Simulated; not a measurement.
```xyz
5

C     0.2678    0.1938   -0.1247
N    -0.3435   -0.4628    0.8548
Si    0.8839    1.2872   -1.3699
Si    0.8830   -1.6376    0.3796
H    -1.1346   -0.1556    1.4307
```

Geometry: B3LYP-D3(BJ)/def2-SVP.

Level of theory: isolated molecule in a Gaussian basis; Kohn-Sham density functional theory, functional PBE0.

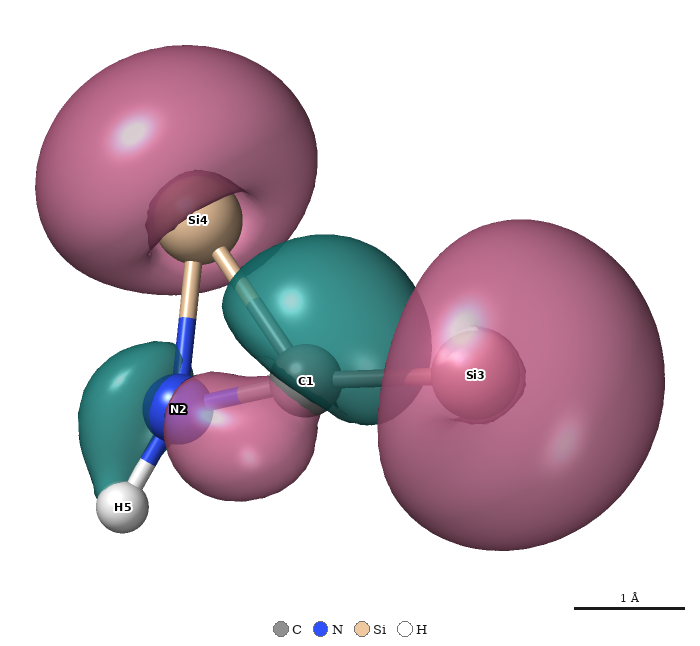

CHNSi$_{2}$ (SMILES [Si]=C1[NH+]=[Si]1) (charge +1, doublet). The HOMO−1 (β) at ±0.1 Å⁻³ᐟ² (teal and pink are the two phases), seen at an oblique angle.

Where does this orbital lie, and at what energy?

Answer. Its weight (Hirshfeld) is mainly on Si3 (about 50 %), Si4 (about 30 %) and C1 (about 15 %); it is symmetric in the molecular plane (an in-plane orbital: σ, lone-pair or in-plane π type). Its energy is −13.61 eV.

Time and hardware: the run behind this (5 atoms in its input) took 25 s on one thread of Intel Xeon at 2.5 GHz (Skylake/Cascade Lake). The host was shared, so the time is rough. The program was a development build.
